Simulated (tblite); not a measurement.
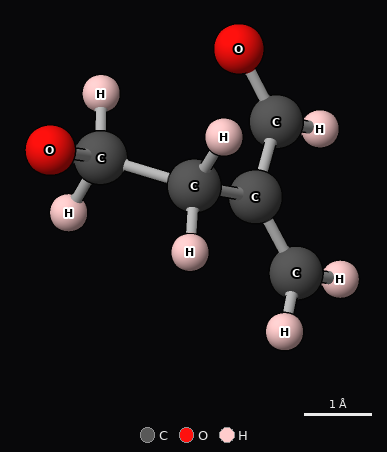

Starting structure of C5H7O2 (multiplicity 2). Style: ball-and-stick. Shown at a tilt.

Level of theory: GFN2-xTB geometry optimisation, gas phase in tblite.

```xyz
14

C     0.6257    1.8161    0.2536
C     0.5480    0.5017    0.0465
C     1.5707   -0.2993    0.7690
O     1.5188   -1.5434    0.5839
C    -0.4569   -0.1344   -0.8045
C    -1.3578   -1.1282   -0.0874
O    -2.2586   -1.6462   -1.0216
H     1.3744    2.2552    0.9010
H    -0.0823    2.4802   -0.2274
H     2.3053    0.1501    1.4116
H     0.0681   -0.6276   -1.6526
H    -1.0993    0.6916   -1.2070
H    -1.9861   -0.5731    0.6559
H    -0.7707   -1.9432    0.3569
```

Q: Predict the outcome.

A: O4 moves most after the best rigid fit: 0.37 Å. Largest moves by element: O 0.37 Å, H 0.25 Å, C 0.19 Å. Among the contacts that change: C6–O7 1.397 → 1.297 Å, C3–O4 1.259 → 1.208 Å, C6–H14 1.098 → 1.136 Å, C5–C6 1.521 → 1.555 Å. Bond angles that change, for instance: H13–C6–H14 113.5° → 102.0°, C2–C3–O4 115.6° → 125.4°, C5–C6–O7 108.0° → 116.7°. After 69 geometry steps the energy has fallen by 0.606 eV. The run took 0.25 s on 1 thread of Arm Neoverse V2 (shared host).

The structure at the end:

```xyz
14

C     0.6839    1.8616    0.2416
C     0.5301    0.5493    0.0456
C     1.4002   -0.3821    0.7750
O     1.2492   -1.5790    0.8350
C    -0.5001   -0.0433   -0.8601
C    -1.3503   -1.1450   -0.1664
O    -2.1481   -1.8301   -0.9259
H     1.4396    2.2505    0.9039
H     0.0553    2.5861   -0.2477
H     2.2355    0.1032    1.3114
H    -0.0131   -0.5052   -1.7232
H    -1.1741    0.7308   -1.2312
H    -1.8383   -0.7473    0.7564
H    -0.5707   -1.8500    0.2633
```

The end point in the same view:

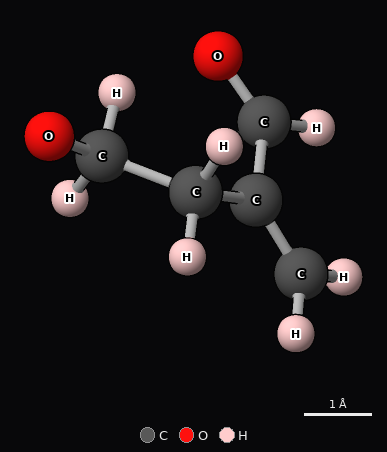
